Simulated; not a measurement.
# Geometry relaxation of CH$_{2}$S

CH$_{2}$S, computed with PBE/def2-TZVP, RKS, dispersion D3(BJ).

The geometry comes from this level: PBE0-D4/def2-TZVP. Figures and captions count atoms from 1; the log counts them from 0 in places.

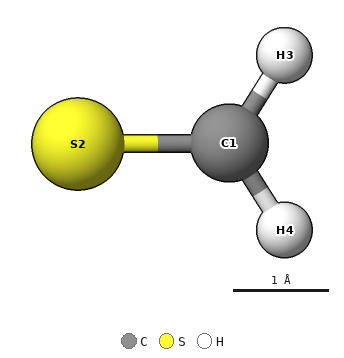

**Figure 1.** The structure as given in the input (ball-and-stick view, seen on its broad side; atoms are numbered from 1 in the order of the input). Bond lengths as drawn: C–H 1.09 Å and C–S 1.60 Å.

Input
```yaml
crystal:
  periodic: [false, false, false]
  atoms:
    - symbol: C
      position_ang: [-0.096100, -0.033540, -0.040190]
    - symbol: S
      position_ang: [1.308390, 0.456540, 0.547110]
    - symbol: H
      position_ang: [-0.972060, -0.177290, 0.593080]
    - symbol: H
      position_ang: [-0.240220, -0.245710, -1.100000]
basis:
  gaussian:
    orbitals: def2-TZVP
hamiltonian:
  xc: {name: PBE}
  dispersion: d3bj
relax:
  f_tol: 0.002
output: {orbitals: {seedname: orbitals}}
```

Run on 1 thread of Intel Xeon @ 2.50GHz (Skylake/Cascade Lake), 32 GiB of memory available, shared host.

Launched with:
```bash
dft run in.yaml --threads 1 --pin off --max-ram 3480MiB --events-out events.jsonl --progress --plain --runs-dir runs
```

Output
```
The last accepted step is kept in runs//last_step.txt (removed where the run ends without a failure and the disk answers)
Functional definition: PBE
  name "PBE"
  parameter kappa = 0.804
  parameter beta = 0.06672455060314922
  exchange = pbe_x(kappa = kappa, mu = beta*pi^2/3)
  correlation = pbe_c(beta = beta)
529 factors; their error is unknown
mean field evaluation 1: about -11890.3328 eV, gradient 5.8e1 eV
mean field evaluation 2: about -11865.5878 eV, gradient 1.0e2 eV
mean field evaluation 4: about -11898.4226 eV, gradient 7.2e0 eV
mean field evaluation 8: about -11898.5501 eV, gradient 2.6e-1 eV
mean field -11898.55022127 eV, -437.2636555046 hartree, gradient 4.8e-5 eV, S^2 0.000000; 0 other end points of the search recorded, 0 dependent functions left out
the calculation of the forces begins
reference -11898.55024828 eV, -437.2636564973 hartree; 12, 12 occupied and 68, 68 virtual orbitals, 529 factors
relax step   1: F+E_penalty+E_count = -11898.60150713 eV  Δ(F+E_penalty+E_count) = +0.000e0 eV  max|allowed force component| = 5.616e-1 eV/Å  Δτ_max = 0.0000 Å  (25 SCF iters, accepted)
these checks for a lower state are left out or cut short: starts, cluster_reference, orbital_swaps, neighbouring_geometries, increment
529 factors; their error is unknown
mean field evaluation 16: about -11898.5692 eV, gradient 7.4e-1 eV
mean field -11898.55585632 eV, -437.2638625890 hartree, gradient 6.6e-6 eV, S^2 0.000000; 0 other end points of the search recorded, 0 dependent functions left out
the calculation of the forces begins
reference -11898.55588339 eV, -437.2638635836 hartree; 12, 12 occupied and 68, 68 virtual orbitals, 529 factors
relax step   2: F+E_penalty+E_count = -11898.60709644 eV  Δ(F+E_penalty+E_count) = -5.589e-3 eV  max|allowed force component| = 2.615e-1 eV/Å  Δτ_max = 0.0077 Å  (31 SCF iters, accepted)
these checks for a lower state are left out or cut short: starts, cluster_reference, orbital_swaps, neighbouring_geometries, increment
529 factors; their error is unknown
mean field -11898.46716754 eV, -437.2606033365 hartree, gradient 9.3e-6 eV, S^2 0.000000; 0 other end points of the search recorded, 0 dependent functions left out
the calculation of the forces begins
reference -11898.46719482 eV, -437.2606043388 hartree; 12, 12 occupied and 68, 68 virtual orbitals, 529 factors
relax step   3: F+E_penalty+E_count = -11898.51836901 eV  Δ(F+E_penalty+E_count) = +8.873e-2 eV  max|allowed force component| = 1.271e0 eV/Å  Δτ_max = 0.0988 Å  (28 SCF iters, rejected (line search))
these checks for a lower state are left out or cut short: starts, cluster_reference, orbital_swaps, neighbouring_geometries, increment
529 factors; their error is unknown
mean field evaluation 32: about -11898.5570 eV, gradient 2.6e-1 eV
mean field -11898.55709330 eV, -437.2639080471 hartree, gradient 6.7e-6 eV, S^2 0.000000; 0 other end points of the search recorded, 0 dependent functions left out
the calculation of the forces begins
reference -11898.55712035 eV, -437.2639090411 hartree; 12, 12 occupied and 68, 68 virtual orbitals, 529 factors
relax step   4: F+E_penalty+E_count = -11898.60830146 eV  Δ(F+E_penalty+E_count) = -1.205e-3 eV  max|allowed force component| = 3.129e-2 eV/Å  Δτ_max = 0.0059 Å  (31 SCF iters, accepted)
these checks for a lower state are left out or cut short: starts, cluster_reference, orbital_swaps, neighbouring_geometries, increment
529 factors; their error is unknown
mean field -11898.55709324 eV, -437.2639080449 hartree, gradient 6.7e-6 eV, S^2 0.000000; 0 other end points of the search recorded, 0 dependent functions left out
the calculation of the forces begins
reference -11898.55712029 eV, -437.2639090389 hartree; 12, 12 occupied and 68, 68 virtual orbitals, 529 factors
relax step   5: F+E_penalty+E_count = -11898.60830149 eV  Δ(F+E_penalty+E_count) = -2.251e-8 eV  max|allowed force component| = 3.147e-2 eV/Å  Δτ_max = 0.0000 Å  (31 SCF iters, accepted)
these checks for a lower state are left out or cut short: starts, cluster_reference, orbital_swaps, neighbouring_geometries, increment
529 factors; their error is unknown
mean field -11898.55709140 eV, -437.2639079771 hartree, gradient 6.7e-6 eV, S^2 0.000000; 0 other end points of the search recorded, 0 dependent functions left out
the calculation of the forces begins
reference -11898.55711847 eV, -437.2639089720 hartree; 12, 12 occupied and 68, 68 virtual orbitals, 529 factors
relax step   6: F+E_penalty+E_count = -11898.60829916 eV  Δ(F+E_penalty+E_count) = +2.324e-6 eV  max|allowed force component| = 3.343e-2 eV/Å  Δτ_max = 0.0010 Å  (31 SCF iters, rejected (line search))
these checks for a lower state are left out or cut short: starts, cluster_reference, orbital_swaps, neighbouring_geometries, increment
529 factors; their error is unknown
mean field -11898.55710443 eV, -437.2639084560 hartree, gradient 6.7e-6 eV, S^2 0.000000; 0 other end points of the search recorded, 0 dependent functions left out
the calculation of the forces begins
reference -11898.55713149 eV, -437.2639094504 hartree; 12, 12 occupied and 68, 68 virtual orbitals, 529 factors
relax step   7: F+E_penalty+E_count = -11898.60831293 eV  Δ(F+E_penalty+E_count) = -1.144e-5 eV  max|allowed force component| = 3.765e-5 eV/Å  Δτ_max = 0.0004 Å  (31 SCF iters, accepted)
529 factors; their error is unknown
mean field evaluation 64: about -11898.5571 eV, gradient 6.7e-6 eV
```

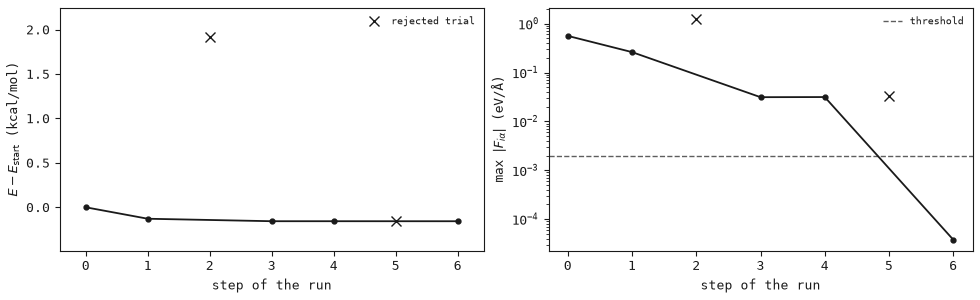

**Figure 2.** Progress of the relaxation, step by step (the first geometry is step 0 here and step 1 in the log). Over 6 geometry steps the energy falls by 0.16 kcal/mol. The largest force component goes from 0.56 to under 0.0001 eV/Å. The line search rejected the trial steps at points 2, 5 (counted from 0) and went back. The largest move after the best rigid fit is that of S2, 0.013 Å. By element the largest moves are S 0.013 Å, H 0.009 Å, C 0.001 Å. Among the contacts that change: C1–S2 1.599 → 1.614 Å, C1–H3 1.090 → 1.099 Å. (Atoms are counted from 1 in the order of the input.)

```
mean field -11898.55710443 eV, -437.2639084560 hartree, gradient 6.7e-6 eV, S^2 0.000000; 1 other end points of the search recorded, 0 dependent functions left out
the calculation of the forces begins
reference -11898.55713149 eV, -437.2639094504 hartree; 12, 12 occupied and 68, 68 virtual orbitals, 529 factors
Total energy: -11898.60833999 eV, -437.2657913281 hartree
Atom 0 at    -0.096930    -0.033824    -0.040533 Å, force     0.000038     0.000022     0.000017 eV/Å
Atom 1 at     1.320160     0.460648     0.552029 Å, force    -0.000003    -0.000004    -0.000003 eV/Å
Atom 2 at    -0.980033    -0.178968     0.596581 Å, force    -0.000025    -0.000009     0.000009 eV/Å
Atom 3 at    -0.243187    -0.247856    -1.108078 Å, force    -0.000009    -0.000009    -0.000023 eV/Å
Dipole moment:    -0.298975    -0.104322    -0.125018 e Å
```

Trajectory as extended XYZ (Å, eV, eV/Å), 7 frames, from step=1 to step=7
```
4
Properties=species:S:1:pos:R:3:forces:R:3 step=1 energy=-11898.60151
C    -0.0961   -0.0335   -0.0402   -0.2664  -0.0928  -0.1111
S     1.3084    0.4565    0.5471    0.5616   0.1959   0.2348
H    -0.9721   -0.1773    0.5931   -0.2358  -0.0433   0.1425
H    -0.2402   -0.2457   -1.1000   -0.0593  -0.0598  -0.2661
4
Properties=species:S:1:pos:R:3:forces:R:3 step=2 energy=-11898.60710
C    -0.0960   -0.0328   -0.0402   -0.1742  -0.0693  -0.0724
S     1.3152    0.4587    0.5500    0.2615   0.0935   0.1093
H    -0.9772   -0.1786    0.5955   -0.0688  -0.0097   0.0398
H    -0.2420   -0.2473   -1.1053   -0.0185  -0.0144  -0.0766
4
Properties=species:S:1:pos:R:3:forces:R:3 step=3 energy=-11898.51837 accepted=F
C    -0.0699   -0.1270   -0.0251   -0.4935   1.2711  -0.2647
S     1.3147    0.4861    0.5487   -0.0299  -0.3862   0.0027
H    -0.9911   -0.1451    0.5912    0.3307  -0.4489  -0.0285
H    -0.2537   -0.2140   -1.1147    0.1928  -0.4360   0.2906
4
Properties=species:S:1:pos:R:3:forces:R:3 step=4 energy=-11898.60830
C    -0.0973   -0.0339   -0.0407    0.0313   0.0099   0.0131
S     1.3203    0.4607    0.5521   -0.0187  -0.0063  -0.0078
H    -0.9799   -0.1790    0.5964   -0.0103  -0.0014   0.0068
H    -0.2432   -0.2478   -1.1079   -0.0022  -0.0022  -0.0121
4
Properties=species:S:1:pos:R:3:forces:R:3 step=5 energy=-11898.60830
C    -0.0973   -0.0339   -0.0407    0.0315   0.0100   0.0132
S     1.3203    0.4607    0.5521   -0.0185  -0.0062  -0.0078
H    -0.9799   -0.1790    0.5965   -0.0104  -0.0015   0.0064
H    -0.2431   -0.2478   -1.1079   -0.0025  -0.0023  -0.0118
4
Properties=species:S:1:pos:R:3:forces:R:3 step=6 energy=-11898.60830 accepted=F
C    -0.0964   -0.0336   -0.0403   -0.0334  -0.0115  -0.0140
S     1.3202    0.4607    0.5521    0.0164   0.0057   0.0069
H    -0.9803   -0.1791    0.5963    0.0109   0.0027  -0.0019
H    -0.2436   -0.2480   -1.1080    0.0062   0.0031   0.0090
4
Properties=species:S:1:pos:R:3:forces:R:3 step=7 energy=-11898.60831
C    -0.0969   -0.0338   -0.0405    0.0000   0.0000   0.0000
S     1.3202    0.4606    0.5520    0.0000   0.0000   0.0000
H    -0.9800   -0.1790    0.5966    0.0000   0.0000   0.0000
H    -0.2432   -0.2479   -1.1081    0.0000   0.0000   0.0000
```

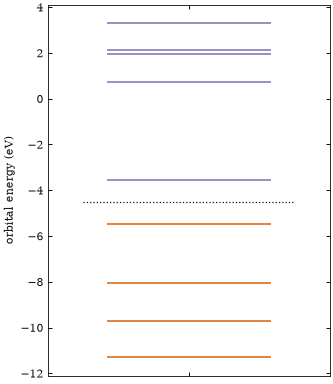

**Figure 3.** Orbital energies near the frontier; the dotted line parts filled from empty levels, and levels within 0.02 eV of each other stand side by side. Highest filled −5.46 eV, lowest empty −3.56 eV, 1.90 eV apart.

Results in brief

```json
{"quantity": "outcome", "value": "converged"}
{"quantity": "total energy", "value": "−437.265791 hartree"}
{"quantity": "SCF energy", "value": "−437.263909 hartree"}
{"quantity": "dispersion energy", "value": "−0.001882 hartree"}
{"quantity": "basis functions", "value": "80"}
{"quantity": "largest force", "value": "0.000 eV/Å"}
{"quantity": "SCF solution under orbital rotations", "value": "stable"}
{"quantity": "HOMO", "value": "−5.46 eV"}
{"quantity": "LUMO", "value": "−3.56 eV"}
{"quantity": "dipole moment", "value": "1.64 D"}
{"quantity": "wall time", "value": "10 s"}
{"quantity": "peak memory", "value": "0.12 GiB"}
```
